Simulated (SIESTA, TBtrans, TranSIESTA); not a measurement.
# 7 atomic layers of InAs(001), As-terminated, between Mo(100) leads (relaxed at zero bias, lead layers held): electron transport, part 2 of 4

A study of how the conductance of 7 atomic layers of InAs(001), As-terminated, between Mo(100) leads (relaxed at zero bias, lead layers held) changes with the level of theory. The current runs along the third cell vector; the first and last atoms are layers of the leads.

SIESTA 5.4.2, TranSIESTA 5.4.2 and TBtrans 5.4.2; PBE, numerical atomic orbitals (DZP), PseudoDojo norm-conserving files converted to PSML; other levels are named step by step (the session's first sound run).

So far. Step 2 (Relaxation with the leads held): The path lists 8 of the run's 9 geometries; the energy of the last one is missing from the table. From the first geometry to the last the energy changes by -0.898 eV. Step 3 (Bulk run of the lead): SIESTA lists orbital radii in bohr. The longest on the lead's atoms, 7.78 bohr, is 4.12 Å, so two such orbitals overlap up to 8.23 Å; the nearest atoms of layers two apart are 8.21 Å apart.

**4. The junction at zero bias**

This step: PBE, numerical atomic orbitals (DZP), PseudoDojo norm-conserving files converted to PSML; open system by non-equilibrium Green functions (TranSIESTA 5.4.2).

System of this step: 7 atomic layers of InAs(001), As-terminated, between Mo(100) leads as built, then relaxed. The cell holds 33 atoms: 26 Mo, 4 As and 3 In. Its edges and angles: a = 4.469 Å, b = 4.469 Å, c = 31.477 Å, α = 90.0°, β = 90.0°, γ = 90.0°. Regions: left electrode layer, 8 atoms (8 Mo); scattering region, 17 atoms (10 Mo, 4 As and 3 In); right electrode layer, 8 atoms (8 Mo). The structure's axis is c.

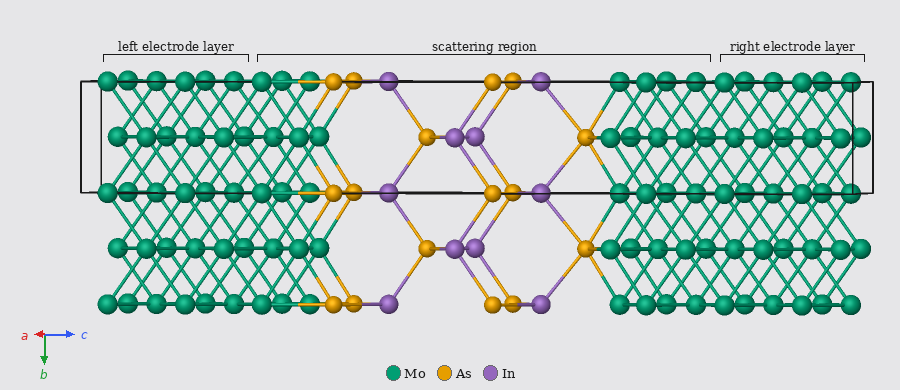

The cell of this step (molybdenum teal, arsenic orange, indium purple). 1×2×1 cells are drawn. Some periodic images of atoms are drawn too.

The scattering region is made self-consistent with the leads attached; the density comes from a contour in the complex plane, and the charge is free to flow in or out.

File DEV.fdf:

```
SystemLabel DEV
NumberOfAtoms 33
NumberOfSpecies 3
%block ChemicalSpeciesLabel
  1 42 Mo
  2 33 As
  3 49 In
%endblock ChemicalSpeciesLabel
LatticeConstant 1.0 Ang
%block LatticeVectors
  4.468915 0.000000 0.000000
  0.000000 4.468915 0.000000
  0.000000 0.000000 31.477315
%endblock LatticeVectors
AtomicCoordinatesFormat Ang
%block AtomicCoordinatesAndAtomicSpecies
  0.000000 0.000000 0.790000 1
  2.234457 2.234457 0.790000 1
  2.234457 0.000000 2.370000 1
  0.000000 2.234457 2.370000 1
  0.000000 0.000000 3.950000 1
  2.234457 2.234457 3.950000 1
  2.234457 0.000000 5.530000 1
  0.000000 2.234457 5.530000 1
  -0.000001 -0.000001 7.077742 1
  2.234457 2.234457 7.138904 1
  2.234457 -0.000001 8.624289 1
  -0.000001 2.234457 8.589062 1
  -0.000000 -0.000000 10.002735 2
  2.234457 -0.000000 11.840691 3
  2.234457 2.234457 13.402746 2
  -0.000000 2.234457 14.948333 3
  -0.000000 -0.000000 16.492995 2
  2.234457 -0.000000 18.051161 3
  2.234456 2.234457 19.880033 2
  2.234456 -0.000001 21.262257 1
  -0.000000 2.234455 21.298899 1
  -0.000001 -0.000002 22.752733 1
  2.234456 2.234456 22.815861 1
  2.234457 -0.000001 24.372279 1
  -0.000001 2.234457 24.366807 1
  0.000000 0.000000 25.947315 1
  2.234457 2.234457 25.947315 1
  2.234457 0.000000 27.527315 1
  0.000000 2.234457 27.527315 1
  0.000000 0.000000 29.107315 1
  2.234457 2.234457 29.107315 1
  2.234457 0.000000 30.687315 1
  0.000000 2.234457 30.687315 1
%endblock AtomicCoordinatesAndAtomicSpecies
XC.Functional GGA
XC.Authors PBE
PAO.BasisSize DZP
PAO.EnergyShift 0.01 Ry
PAO.SplitNorm 0.15
Mesh.Cutoff 300 Ry
ElectronicTemperature 300 K
Spin non-polarized
MaxSCFIterations 200
SCF.MustConverge true
SCF.DM.Tolerance 0.002
SCF.H.Tolerance 0.03 eV
TS.SCF.DM.Tolerance 0.0001
TS.SCF.H.Tolerance 2.205e-04 Ry
SCF.Mixer.Method Pulay
SCF.Mixer.Weight 0.05
SCF.Mixer.History 10
WriteMullikenPop 1
%block kgrid.MonkhorstPack
  6 0 0 0.0
  0 6 0 0.0
  0 0 2 0.0
%endblock kgrid.MonkhorstPack
%block TS.Elecs
  Left
  Right
%endblock TS.Elecs
%block TS.Elec.Left
  HS ELEC.TSHS
  DM-init bulk
  chemical-potential Left
  semi-inf-direction -A3
  electrode-position 1
  bulk true
  Eta 0.0001 eV
  Out-of-core true
  tbt.Out-of-core false
%endblock TS.Elec.Left
%block TS.Elec.Right
  HS ELEC.TSHS
  DM-init bulk
  chemical-potential Right
  semi-inf-direction +A3
  electrode-position end -1
  bulk true
  Eta 0.0001 eV
  Out-of-core true
  tbt.Out-of-core false
%endblock TS.Elec.Right
%block TS.ChemPots
  Left
  Right
%endblock TS.ChemPots
%block TS.ChemPot.Left
  mu V/2
  contour.eq
    begin
      C-Left
      T-Left
    end
%endblock TS.ChemPot.Left
%block TS.Contour.C-Left
  part circle
  from -80.0 eV + V/2 to -10 kT + V/2
  points 40
  method g-legendre
%endblock TS.Contour.C-Left
%block TS.Contour.T-Left
  part tail
  from prev to inf
  points 10
  method g-fermi
%endblock TS.Contour.T-Left
%block TS.ChemPot.Right
  mu -V/2
  contour.eq
    begin
      C-Right
      T-Right
    end
%endblock TS.ChemPot.Right
%block TS.Contour.C-Right
  part circle
  from -80.0 eV - V/2 to -10 kT - V/2
  points 40
  method g-legendre
%endblock TS.Contour.C-Right
%block TS.Contour.T-Right
  part tail
  from prev to inf
  points 10
  method g-fermi
%endblock TS.Contour.T-Right
TS.Elecs.Neglect.Principal true
TS.Contours.Eq.Pole 2.5 eV
%block TS.Contours.nEq
  neq
%endblock TS.Contours.nEq
%block TS.Contour.nEq.neq
  part line
  from -|V|/2 - 5 kT to |V|/2 + 5 kT
  delta 0.02 eV
  method mid-rule
%endblock TS.Contour.nEq.neq
Diag.ParallelOverK true
SaveElectrostaticPotential true
DM.UseSaveDM true
SolutionMethod transiesta
TS.Voltage 0 eV
TS.SCF.dQ.Converge false
TS.Contours.nEq.Eta 0.005 eV
```

Run with:

```console
$ OMP_NUM_THREADS=1 mpirun -n 4 siesta DEV.fdf > dzp.scf0.out
```

The log of the run:

```text
[set-up: chosen lines alone; mixer, timer, moment and ruler lines and repeats of a warning are left out throughout]
                           *  WELCOME TO SIESTA  *
reinit: Reading from file DEV.fdf
reinit: System Label: DEV
Semicore shell(s) with  8 electrons included in the valence for Mo
Semicore shell(s) with 10 electrons included in the valence for As
Semicore shell(s) with 10 electrons included in the valence for In
# WARNING: This information might be incomplete!
siesta: System type = bulk
initatomlists: Number of atoms, orbitals, and projectors:     33   620   594
redata: Spin configuration                          = none
redata: Mesh Cutoff                                 =   300.0000 Ry
redata: Max. number of SCF Iter                     =      200
Total number of electrons:   463.000000
siesta: k-grid: Number of k-points = 46
Electrode: Left has very few k-points in the semi-infinite direction, at least 20 is recommended.
ts: Voltage                                         =    0.0000 Volts
ts: Electronic temperature                          =  300.000000 K
ts: Solution method                                 =    BTD
ts:           >> Electrodes <<
ts: >> Left
ts:   Semi-infinite direction for electrode         = negative wrt. E3
ts:   Chemical shift                                =    0.000000 eV
ts:   Electronic temperature                        =  300.000000 K
ts:   Bulk H, S in electrode region                 =    T
ts: >> Right
ts:   Semi-infinite direction for electrode         = positive wrt. E3
ts:   Chemical shift                                =    0.000000 eV
ts:   Electronic temperature                        =  300.000000 K
ts:   Bulk H, S in electrode region                 =    T
ts:            >> Residual contour <<
ts:    Number of poles                              =   16
ts:          >> Equilibrium contour <<
 Left principal cell is extending out with 128 elements:
    Atom 7 connects with atom 1
    Orbital 122 connects with orbital 8
    Hamiltonian value: |H(122,7608)|@R=2 =  0.431E-06 eV
    Overlap          :  S(122,7608)|@R=2 = -0.528E-11
 Right principal cell is extending out with 128 elements:
    Atom 1 connects with atom 7
    Orbital 8 connects with orbital 122
    Hamiltonian value: |H(8,11522)|@R=-2 =  0.431E-06 eV
    Overlap          :  S(8,11522)|@R=-2 = -0.528E-11
Attempting to read DM, EDM from TSDE file... Failed...
Attempting to read DM from file... Failed...
transiesta: Initialization run using siesta
InitMesh: MESH = 48 x 48 x 360 = 829440
InitMesh: Mesh cutoff (required, used) =   300.000   318.846 Ry
[...]
iscf     Eharris(eV)        E_KS(eV)     FreeEng(eV)     dDmax    Ef(eV) dHmax(eV)
   scf:    1   -66229.990144   -66551.006122   -66551.051351  1.121948 -2.168670 83.011252
   scf:    2   -62378.744174   -65364.501094   -65364.543971  0.494762 -0.968122352.844868
   scf:    3   -66731.672763   -66627.221135   -66627.251757  0.517904 -2.225602 21.899371
   scf:    4   -66636.810197   -66634.883261   -66634.921933  0.091118 -2.254683 12.973679
   scf:    5   -66636.386506   -66636.580595   -66636.617501  0.029992 -2.268964 10.670829
   scf:    6   -66641.693183   -66639.484854   -66639.516550  0.048703 -2.322244 15.163169
   scf:    7   -66667.111586   -66656.444396   -66656.477068  0.357720 -3.047225 17.501379
   scf:    8   -66661.921913   -66660.480251   -66660.516798  0.064481 -3.321354  5.177626
   scf:    9   -66661.296040   -66660.984297   -66661.021959  0.030145 -3.443881  1.941601
   scf:   10   -66660.999628   -66661.122384   -66661.160933  0.020558 -3.446119  4.004442
   scf:   11   -66660.972229   -66661.221755   -66661.262452  0.021770 -3.546697  2.452908
   scf:   12   -66661.204408   -66661.305468   -66661.345636  0.018627 -3.543103  0.746673
   scf:   13   -66661.306280   -66661.326170   -66661.367156  0.004657 -3.553191  0.676494
   scf:   14   -66661.334893   -66661.331550   -66661.372440  0.001981 -3.558738  0.443265
   scf:   15   -66661.331687   -66661.333408   -66661.374235  0.003488 -3.570576  0.520326
   scf:   16   -66661.337512   -66661.336375   -66661.376988  0.002088 -3.572873  0.100170
   scf:   17   -66661.336685   -66661.336577   -66661.377167  0.000565 -3.574746  0.083880
   scf:   18   -66661.336748   -66661.336671   -66661.377239  0.000281 -3.575957  0.093726
   scf:   19   -66661.337148   -66661.336944   -66661.377440  0.001180 -3.582653  0.024483
SCF Convergence by DM+H criterion
max |DM_out - DM_in|         :     0.0011802613
max |H_out - H_in|      (eV) :     0.0244826545
SCF cycle converged after 19 iterations
[...]
*  WELCOME TO TRANSIESTA  *
[...]
transiesta: Initializing bulk DM in electrodes.
[...]
transiesta: Charge distribution, target =    463.00000
Total charge                  [Q]  :    462.95491
Device                        [D]  :    235.77389
Left                          [E1] :   108.72120
Left                 / device [C1] :     3.16674
Right                         [E2] :   108.72120
Right                / device [C2] :     3.29307
Other                         [O]  :      3.27880
Excess charge                [dQ]  : -4.50879E-02
ts-q:         D        E1        C1        E2        C2         dQ
ts-q:  1404.914   108.721  -969.329   108.721 -1362.819 -0.117E+04
[...]
iscf     Eharris(eV)        E_KS(eV)     FreeEng(eV)     dDmax    Ef(eV) dHmax(eV)
ts-scf:    1  9898272.721447  3667167.400761  3667167.400761973.145554 -3.582653**********
ts-q:    60.134   108.721    -6.524   108.721    -0.086 -0.189E+03
ts-scf:    2  -995815.637251      732.506389      732.506389889.345087 -3.582653**********
[... further lines left out ...]
ts-q:     0.117   108.721    -0.239   108.721    -0.175 -0.243E+03
ts-scf:   18    10269.253195    10269.222078    10269.222078  0.001384 -3.582653  4.494703
ts-q:     0.117   108.721    -0.241   108.721    -0.174 -0.243E+03
ts-scf:   19    10268.964186    10268.643281    10268.643281  0.007453 -3.582653  1.442813
ts-q:     0.117   108.721    -0.241   108.721    -0.175 -0.243E+03
ts-scf:   20    10268.683358    10268.681923    10268.681923  0.001697 -3.582653  0.115330
ts-q:     0.117   108.721    -0.241   108.721    -0.175 -0.243E+03
ts-scf:   21    10268.681402    10268.679519    10268.679519  0.000029 -3.582653  0.101306
ts-q:     0.117   108.721    -0.241   108.721    -0.175 -0.243E+03
ts-scf:   22    10268.679516    10268.678476    10268.678476  0.000010 -3.582653  0.096220
ts-q:     0.117   108.721    -0.241   108.721    -0.175 -0.243E+03
ts-scf:   23    10268.678474    10268.677493    10268.677493  0.000010 -3.582653  0.091415
ts-q:     0.117   108.721    -0.241   108.721    -0.175 -0.243E+03
ts-scf:   24    10268.677436    10268.659114    10268.659114  0.000177 -3.582653  0.003670
ts-q:     0.117   108.721    -0.241   108.721    -0.175 -0.243E+03
ts-scf:   25    10268.659116    10268.659116    10268.659116  0.000000 -3.582653  0.003600
ts-q:     0.117   108.721    -0.241   108.721    -0.175 -0.243E+03
ts-scf:   26    10268.659117    10268.659095    10268.659095  0.000000 -3.582653  0.003413
ts-q:     0.117   108.721    -0.241   108.721    -0.175 -0.243E+03
ts-scf:   27    10268.659096    10268.659077    10268.659077  0.000000 -3.582653  0.003243
ts-q:     0.117   108.721    -0.241   108.721    -0.175 -0.243E+03
ts-scf:   28    10268.659079    10268.659054    10268.659054  0.000000 -3.582653  0.003064
ts-q:     0.117   108.721    -0.241   108.721    -0.175 -0.243E+03
ts-scf:   29    10268.659056    10268.659038    10268.659038  0.000000 -3.582653  0.002911
SCF Convergence by DM+H criterion
max |DM_out - DM_in|         :     0.0000002448
max |H_out - H_in|      (eV) :     0.0029107828
     Q(TS) - Q(dev)          :  -242.5771980460
SCF cycle converged after 29 iterations
[...]
siesta: E_KS(eV) =            23586.0798
[...]
Max 4927.814980    constrained
[...]
Max 4927.814980    constrained
[...]
transiesta: Charge distribution, target =    463.00000
Total charge                  [Q]  :    220.42280
Device                        [D]  :      0.11687
Left                          [E1] :   108.72120
Left                 / device [C1] :    -0.24062
Right                         [E2] :   108.72120
Right                / device [C2] :    -0.17465
Other                         [O]  :      3.27880
Excess charge                [dQ]  : -2.42577E+02
[...]
siesta: Final energy (eV):
siesta:  Band Struct. = -106402.507266
siesta:       Kinetic =    9605.440645
siesta:       Hartree = -496243.299668
siesta:         Edftu =       0.000000
siesta:       Eso     =       0.000000
siesta:    Ext. field =       0.000000
siesta:         Exch. =   -6364.384020
siesta:         Corr. =    -443.595039
siesta:     Bulk bias =       0.000000
siesta:   Exch.-corr. =   -6807.979059
siesta:  Ion-electron =  509265.197784
siesta:       Ion-ion =    7766.720057
siesta:       Ekinion =       0.000000
siesta: D3 dispersion =       0.000000
siesta:         Total =   23586.079759
ts:         E-dN  =       0.000000
ts:     Band Stru =     190.386627
ts:       Kinetic =       1.995923
ts:      Ion-elec =  505551.221785
ts:         Total =   10268.659038
siesta:         Fermi =      -3.582653
[...]
WARNING: BASIS_ENTHALPY and BASIS_HARRIS_ENTHALPY files are deprecated. They will be removed in future releases.
[...]
Job completed
Job completed
```

Wall time 13 min (4 MPI ranks of Arm Neoverse V1, shared host); peak memory 1.7 GiB.

The run finished; it serves as a test, and its numbers are not taken as the result.

The cycle met its tolerances with 243 electrons missing, so this case is not a sound solution and its transmission is not used. The charge balance is the check that shows it.

**5. Self-consistent junction, 0 V, case periodic cell**

This step: PBE, numerical atomic orbitals (DZP), PseudoDojo norm-conserving files converted to PSML; periodic run of the junction (SIESTA 5.4.2).

Changed here: periodic cell. A periodic run needs no contour and no self-energies in its cycle; at zero bias it agrees with the open one where the leads screen well.

Edit DEV.fdf of step 4 so:

```diff
@@ -60,6 +60,4 @@
 SCF.MustConverge true
-SCF.DM.Tolerance 0.002
-SCF.H.Tolerance 0.03 eV
-TS.SCF.DM.Tolerance 0.0001
-TS.SCF.H.Tolerance 2.205e-04 Ry
+SCF.DM.Tolerance 0.0001
+SCF.H.Tolerance 0.001 eV
 SCF.Mixer.Method Pulay
@@ -157,5 +155,3 @@
 DM.UseSaveDM true
-SolutionMethod transiesta
-TS.Voltage 0 eV
-TS.SCF.dQ.Converge false
-TS.Contours.nEq.Eta 0.005 eV
+SolutionMethod diagon
+TS.HS.Save true
```

Run with:

```console
$ OMP_NUM_THREADS=1 mpirun -n 4 siesta DEV.fdf > periodic.scf0.out
```

The log of the run:

```text
[...]
initatomlists: Number of atoms, orbitals, and projectors:     33   620   594
siesta: k-grid: Number of k-points = 46
Attempting to read DM from file... Failed...
InitMesh: MESH = 48 x 48 x 360 = 829440
[...]
iscf     Eharris(eV)        E_KS(eV)     FreeEng(eV)     dDmax    Ef(eV) dHmax(eV)
[...]
scf:   27   -66661.337156   -66661.337154   -66661.377556  0.000035 -3.473699  0.002349
   scf:   28   -66661.337160   -66661.337157   -66661.377556  0.000047 -3.473716  0.001362
   scf:   29   -66661.337160   -66661.337159   -66661.377557  0.000024 -3.473778  0.001054
   scf:   30   -66661.337160   -66661.337159   -66661.377557  0.000011 -3.473800  0.000777
[...]
SCF Convergence by DM+H criterion
max |DM_out - DM_in|         :     0.0000108271
max |H_out - H_in|      (eV) :     0.0007766723
SCF cycle converged after 30 iterations
siesta:         Total =  -66661.337159
siesta:         Fermi =      -3.473800
Job completed
```

It took 6.9 min on 4 MPI ranks; peak memory 1.7 GiB.

Counted from each run's Fermi level, the end layer's on-site energies lie 0.0040 eV from those of the bulk electrode, a small step on average.

[end of part 2 of 4]

[Logs are printed without paths, hosts, clocks, repeated set-up lines and the standing remarks that a program may print on its own settings, such as how far it seeks lower states.]

[Hosts, paths, dates, database ids (printed as entryN), source tags and the programs' standing remarks are cut or masked in the printed files.]

[The hand estimate by Mott's formula is printed only where it lies within 25 % of the full integral.]
